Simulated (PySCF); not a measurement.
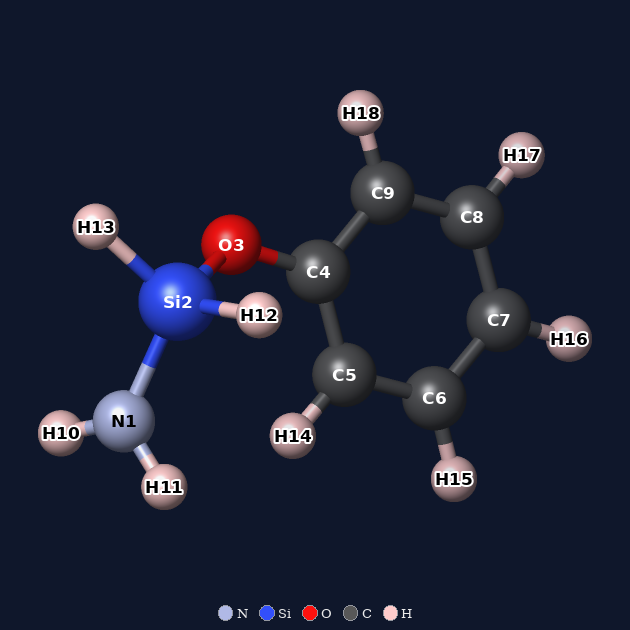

The geometry was computed by an optimisation with PBE0-D3(BJ)/def2-SVP. No frequency run is at hand to confirm it as a minimum. Method: delta-SCF UKS SCAN, pcX-2 on the ionised atom, pcseg-1 elsewhere, spin-free X2C (PySCF 2.14.0).

Give the core-electron binding energies (to vacuum; p and d levels without spin–orbit splitting) of N1 1s, Si2 1s, Si2 2p, O3 1s, C4 1s, C5 1s, C6 1s, C7 1s.

| atom | level | binding energy (eV) |
| --- | --- | --- |
| N1 | 1s | 404.9 |
| Si2 | 1s | 1847.5 |
| Si2 | 2p | 107.7 |
| O3 | 1s | 538.0 |
| C4 | 1s | 291.8 |
| C5 | 1s | 289.9 |
| C6 | 1s | 290.2 |
| C7 | 1s | 289.9 |

The PySCF run behind this (18 atoms in its input) took 2 min (wall time) on one thread of AMD EPYC 7B13, with a peak memory of 0.68 GiB. The host was shared with other jobs.
